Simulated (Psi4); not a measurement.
# SnH3O2: single-point calculation (part 1 of 2)

SnH3O2, multiplicity 2, SMILES [OH][SnH][OH], computed with MP2/def2-TZVP, UHF, core potentials def2 (Psi4 1.11).

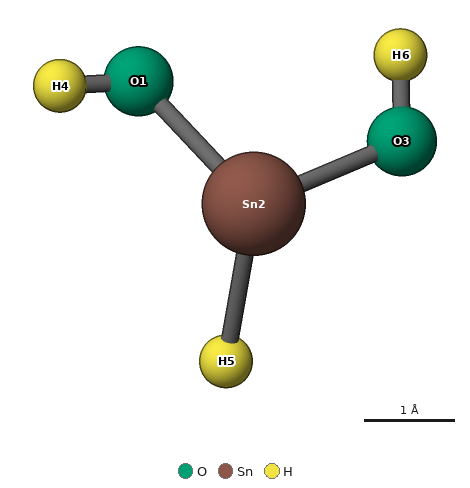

Figure 1. The input geometry (ball-and-stick view, seen on its broad side; atoms are numbered from 1 in the order of the input). Sticks mark near contacts. Bond lengths as drawn: H–O 0.96 Å, H–Sn 2.01 Å and O–Sn 1.96 to 1.98 Å.

**Input (input.dat)**
```
memory 1600 MB

molecule {
  0 2
  O     -1.205036    -0.943267    -0.235695
  Sn     0.460264     0.043933    -0.641895
  O      1.457164    -0.296867     1.014405
  H     -1.808736    -1.041967    -0.975895
  H      0.128600     2.026100    -0.624300
  H      1.225964    -1.144567     1.405805
  symmetry c1
}

set basis def2-TZVP
set reference uhf
set num_frozen_docc 6

set reference uhf
set stability_analysis follow
set max_attempts 5
energy("scf")
set stability_analysis none
set guess read
set guess_mix false

E, wfn = energy("mp2", return_wfn=True)
print_variables()
```

Run on 1 thread of Intel Xeon @ 2.90GHz (Ice Lake), 64 GiB of memory available, shared host.

Launched with:
```bash
psi4 -n 1 input.dat output.dat
```

**Output**
```
Psi4 1.11 release

   => Loading Basis Set <=

    Name: DEF2-TZVP
    Role: ORBITAL
    Keyword: BASIS

    !!!  WARNING: ECP capability is in beta. Please check occupations closely.  !!!

         ---------------------------------------------------------
                                   SCF
                              UHF Reference
                        1 Threads,   1525 MiB Core
         ---------------------------------------------------------

  ==> Geometry <==

    Molecular point group: c1
    Full point group: C1

    Geometry (in Angstrom), charge = 0, multiplicity = 2:

       Center              X                  Y                   Z               Mass
    ------------   -----------------  -----------------  -----------------  -----------------
         O           -1.584350559168    -0.848183791047     0.181985169951    15.994914619570
         SN           0.080949440832     0.139016208953    -0.224214830049   119.902201630000
         O            1.077849440832    -0.201783791047     1.432085169951    15.994914619570
         H           -2.188050559168    -0.946883791047    -0.558214830049     1.007825032230
         H           -0.250714559168     2.121183208953    -0.206619830049     1.007825032230
         H            0.846649440832    -1.049483791047     1.823485169951     1.007825032230

  Running in c1 symmetry.

  Rotational constants: A =      0.34155  B =      0.20302  C =      0.13374 [cm^-1]
  Rotational constants: A =  10239.38990  B =   6086.25782  C =   4009.33808 [MHz]
  Nuclear repulsion =  135.229114896640965

  Charge       = 0
  Multiplicity = 2
  Electrons    = 41
  Nalpha       = 21
  Nbeta        = 20

  ==> Algorithm <==

  SCF Algorithm Type is DF.
  DIIS enabled.
  MOM disabled.
  Fractional occupation disabled.
  Guess Type is SAD.
  Energy threshold   = 1.00e-06
  Density threshold  = 1.00e-06
  Integral threshold = 1.00e-12

  ==> Primary Basis <==

  Basis Set: DEF2-TZVP
    Blend: DEF2-TZVP
    Number of shells: 50
    Number of basis functions: 130
    Number of Cartesian functions: 149
    Spherical Harmonics?: true
    Max angular momentum: 3

  Core potential: DEF2-TZVP
    Number of shells: 4
    Number of ECP primitives: 18
    Number of ECP core electrons: 28
    Max angular momentum: 3

   => Loading Basis Set <=

    Name: (DEF2-TZVP AUX)
    Role: JKFIT
    Keyword: DF_BASIS_SCF

  ==> Integral Setup <==

  DFHelper Memory: AOs need 0.058 GiB; user supplied 1.118 GiB.
  SCF_SUBTYPE=INCORE selected. In-core MEM_DF algorithm will be used.
  Using in-core AOs.

  ==> MemDFJK: Density-Fitted J/K Matrices <==

    J tasked:                   Yes
    K tasked:                   Yes
    wK tasked:                   No
    Memory [MiB]:              1144
    Algorithm:                 Core
    Schwarz Cutoff:           1E-12
    Mask sparsity (%):       1.8817
    Fitting Condition:        1E-10

   => Auxiliary Basis Set <=

  Basis Set: (DEF2-TZVP AUX)
    Blend: DEF2-UNIVERSAL-JKFIT
    Number of shells: 114
    Number of basis functions: 426
    Number of Cartesian functions: 555
    Spherical Harmonics?: true
    Max angular momentum: 5

  Minimum eigenvalue in the overlap matrix is 3.2923573010E-03.
  Reciprocal condition number of the overlap matrix is 6.2383899593E-04.
    Using symmetric orthogonalization.

  ==> Pre-Iterations <==

  SCF Guess: Superposition of Atomic Densities via on-the-fly atomic UHF (no occupation information).

 WARNING: Atomic UHF is not converging! Try casting from a smaller basis or call Rob at CCMST.
   -------------------------
    Irrep   Nso     Nmo
   -------------------------
     A        130     130
   -------------------------
    Total     130     130
   -------------------------

  ==> Iterations <==

                           Total Energy        Delta E     RMS |[F,P]|

   @DF-UHF iter SAD:  -362.45004196893183   -3.62450e+02   0.00000e+00
   @DF-UHF iter   1:  -364.60599715628462   -2.15596e+00   6.38120e-03 ADIIS/DIIS
   @DF-UHF iter   2:  -364.74421579893766   -1.38219e-01   4.88189e-03 ADIIS/DIIS
   @DF-UHF iter   3:  -364.87861150189957   -1.34396e-01   4.57006e-04 ADIIS/DIIS
   @DF-UHF iter   4:  -364.88126598836254   -2.65449e-03   1.97212e-04 ADIIS/DIIS
   @DF-UHF iter   5:  -364.88214539173310   -8.79403e-04   7.47564e-05 DIIS
   @DF-UHF iter   6:  -364.88238582631186   -2.40435e-04   4.05366e-05 DIIS
   @DF-UHF iter   7:  -364.88247055743955   -8.47311e-05   2.71557e-05 DIIS
   @DF-UHF iter   8:  -364.88251386010654   -4.33027e-05   1.75036e-05 DIIS
   @DF-UHF iter   9:  -364.88254495528764   -3.10952e-05   9.09733e-06 DIIS
   @DF-UHF iter  10:  -364.88255482630098   -9.87101e-06   4.28761e-06 DIIS
   @DF-UHF iter  11:  -364.88255620734162   -1.38104e-06   2.35832e-06 DIIS
   @DF-UHF iter  12:  -364.88255659064413   -3.83303e-07   1.13360e-06 DIIS
   @DF-UHF iter  13:  -364.88255666702491   -7.63808e-08   4.38170e-07 DIIS
  Energy and wave function converged.

    Wavefunction stable under totally symmetric rotations.
    Lowest totally symmetric eigenvalue: 0.089931
    Lowest UHF->UHF stability eigenvalues:
       A 0.089931

    Stability analysis over.

  ==> Post-Iterations <==

   @Spin Contamination Metric:   4.939012025E-02
   @S^2 Expected:                7.500000000E-01
   @S^2 Observed:                7.993901203E-01
   @S   Expected:                5.000000000E-01
   @S   Observed:                5.000000000E-01

    Orbital Energies [Eh]
    ---------------------

    Alpha Occupied:

       1A    -20.548312     2A    -20.542597     3A     -5.887993
       4A     -4.080850     5A     -4.075207     6A     -4.073589
       7A     -1.380733     8A     -1.365761     9A     -1.344358
      10A     -1.343177    11A     -1.339606    12A     -1.289403
      13A     -1.260113    14A     -0.698811    15A     -0.646619
      16A     -0.579373    17A     -0.522039    18A     -0.511400
      19A     -0.492271    20A     -0.477964    21A     -0.352842

    Alpha Virtual:

      22A      0.067220    23A      0.087575    24A      0.105940
      25A      0.162023    26A      0.171231    27A      0.201962
      28A      0.240523    29A      0.259622    30A      0.316187
      31A      0.323566    32A      0.356021    33A      0.379747
      34A      0.415481    35A      0.429619    36A      0.491082
      37A      0.588764    38A      0.615963    39A      0.677179
      40A      0.692582    41A      0.707371    42A      0.720947
      43A      0.791445    44A      0.800589    45A      0.859777
      46A      0.869834    47A      0.885282    48A      0.902521
      49A      0.935167    50A      0.962176    51A      0.982959
      52A      0.999159    53A      1.038447    54A      1.080015
      55A      1.141976    56A      1.184935    57A      1.312880
      58A      1.322119    59A      1.347766    60A      1.401435
      61A      1.454505    62A      1.552025    63A      1.575640
      64A      1.742815    65A      1.778417    66A      1.805255
      67A      1.823887    68A      1.914891    69A      1.932054
      70A      2.004274    71A      2.089340    72A      2.120065
      73A      2.184966    74A      2.282152    75A      2.389406
      76A      2.395400    77A      2.471456    78A      2.519481
      79A      2.547076    80A      2.621896    81A      2.652523
      82A      2.657996    83A      2.672763    84A      2.709413
      85A      2.737048    86A      2.742872    87A      2.772334
      88A      2.859269    89A      3.026274    90A      3.056913
      91A      3.080254    92A      3.101015    93A      3.184966
      94A      3.271179    95A      3.440523    96A      3.658017
      97A      3.963711    98A      4.172809    99A      4.184282
     100A      5.576471   101A      5.588026   102A      5.600933
     103A      5.606465   104A      5.629476   105A      5.641362
     106A      5.657985   107A      5.675264   108A      5.869095
     109A      5.873106   110A      5.903537   111A      5.913168
     112A      6.686179   113A      6.698589   114A      6.856792
     115A      6.887460   116A      6.953137   117A      6.955267
     118A      6.976282   119A      7.008040   120A      7.251369
     121A      7.262204   122A      7.472370   123A      7.511102
     124A     36.925469   125A     37.377596   126A     37.571790
     127A     37.594977   128A     44.944962   129A     45.002950
     130A    114.066939

    Beta Occupied:

       1A    -20.543988     2A    -20.538808     3A     -5.884243
       4A     -4.076251     5A     -4.075132     6A     -4.071791
       7A     -1.375993     8A     -1.360609     9A     -1.340915
      10A     -1.339405    11A     -1.337729    12A     -1.279093
      13A     -1.250994    14A     -0.685122    15A     -0.642527
      16A     -0.551591    17A     -0.503674    18A     -0.487894
      19A     -0.472457    20A     -0.414677

    Beta Virtual:

      21A     -0.007505    22A      0.079141    23A      0.096579
      24A      0.137514    25A      0.169306    26A      0.196956
      27A      0.203657    28A      0.254285    29A      0.270926
      30A      0.337919    31A      0.343799    32A      0.377229
      33A      0.387113    34A      0.429516    35A      0.445136
      36A      0.520639    37A      0.591470    38A      0.621847
      39A      0.683416    40A      0.696762    41A      0.713399
      42A      0.724643    43A      0.795709    44A      0.804347
      45A      0.873676    46A      0.885466    47A      0.897244
      48A      0.907644    49A      0.947360    50A      0.973904
      51A      0.989493    52A      1.005568    53A      1.045206
      54A      1.094707    55A      1.156091    56A      1.200297
      57A      1.325890    58A      1.340024    59A      1.353088
      60A      1.415773    61A      1.461780    62A      1.553276
      63A      1.578010    64A      1.747339    65A      1.785944
      66A      1.847258    67A      1.861013    68A      1.919374
      69A      1.937427    70A      2.015176    71A      2.094526
      72A      2.125967    73A      2.213478    74A      2.285786
      75A      2.390402    76A      2.396460    77A      2.474988
      78A      2.522707    79A      2.550566    80A      2.625316
      81A      2.656732    82A      2.663239    83A      2.675664
      84A      2.713032    85A      2.740578    86A      2.748222
      87A      2.783856    88A      2.885557    89A      3.028609
      90A      3.060958    91A      3.086561    92A      3.108955
      93A      3.192327    94A      3.275426    95A      3.446160
      96A      3.664453    97A      3.972288    98A      4.174857
      99A      4.185887   100A      5.579779   101A      5.591209
     102A      5.604389   103A      5.609629   104A      5.633913
     105A      5.645689   106A      5.662576   107A      5.679595
     108A      5.870759   109A      5.875271   110A      5.906470
     111A      5.916102   112A      6.688946   113A      6.702403
     114A      6.863255   115A      6.893417   116A      6.960054
     117A      6.962791   118A      6.982486   119A      7.014914
     120A      7.258066   121A      7.268565   122A      7.474922
     123A      7.513477   124A     36.926345   125A     37.379797
     126A     37.573349   127A     37.595647   128A     44.947245
     129A     45.005113   130A    114.067067

    Final Occupation by Irrep:
              A
    DOCC [    20 ]
    SOCC [     1 ]
    NA   [    21 ]
    NB   [    20 ]

  @DF-UHF Final Energy:  -364.88255666702491

   => Energetics <=

    Nuclear Repulsion Energy =            135.2291148966409651
    One-Electron Energy =                -855.1772443826203016
    Two-Electron Energy =                 355.0655728189543652
    Total Energy =                       -364.8825566670249145

  UHF NO Occupations:
  HONO-2 :   19  A 1.9986837
  HONO-1 :   20  A 1.9774671
  HONO-0 :   21  A 1.0000000
  LUNO+0 :   22  A 0.0225329
  LUNO+1 :   23  A 0.0013163
  LUNO+2 :   24  A 0.0008392
  LUNO+3 :   25  A 0.0000832

Computation Completed

Properties will be evaluated at   0.000000,   0.000000,   0.000000 [a0]

Properties computed using the SCF density matrix

 Multipole Moments:

 ------------------------------------------------------------------------------------
     Multipole            Electronic (a.u.)      Nuclear  (a.u.)        Total (a.u.)
 ------------------------------------------------------------------------------------

 L = 1.  Multiply by 2.5417464519 to convert [e a0] to [Debye]
 Dipole X            :          7.1365501           -7.3004597           -0.1639096
 Dipole Y            :          9.5549529           -9.8578857           -0.3029328
 Dipole Z            :        -18.2196754           17.0802650           -1.1394104
 Magnitude           :                                                    1.1903322

 ------------------------------------------------------------------------------------

	total time  =          5 seconds =       0.08 minutes

    SCF Algorithm Type (re)set to DF.

   => Loading Basis Set <=

    Name: DEF2-TZVP
    Role: ORBITAL
    Keyword: BASIS

    !!!  WARNING: ECP capability is in beta. Please check occupations closely.  !!!

         ---------------------------------------------------------
                                   SCF
                              UHF Reference
                        1 Threads,   1525 MiB Core
         ---------------------------------------------------------

  ==> Geometry <==

    Molecular point group: c1
    Full point group: C1

    Geometry (in Angstrom), charge = 0, multiplicity = 2:

       Center              X                  Y                   Z               Mass
    ------------   -----------------  -----------------  -----------------  -----------------
         O           -1.584350559168    -0.848183791047     0.181985169951    15.994914619570
         SN           0.080949440832     0.139016208953    -0.224214830049   119.902201630000
         O            1.077849440832    -0.201783791047     1.432085169951    15.994914619570
         H           -2.188050559168    -0.946883791047    -0.558214830049     1.007825032230
         H           -0.250714559168     2.121183208953    -0.206619830049     1.007825032230
         H            0.846649440832    -1.049483791047     1.823485169951     1.007825032230

  Running in c1 symmetry.
```

Run time: the Psi4 run behind this (6 atoms in its input) took 8.1 s (wall time) on one thread of Intel Xeon Platinum 8375C (Ice Lake). The machine was shared, so the time is rough.
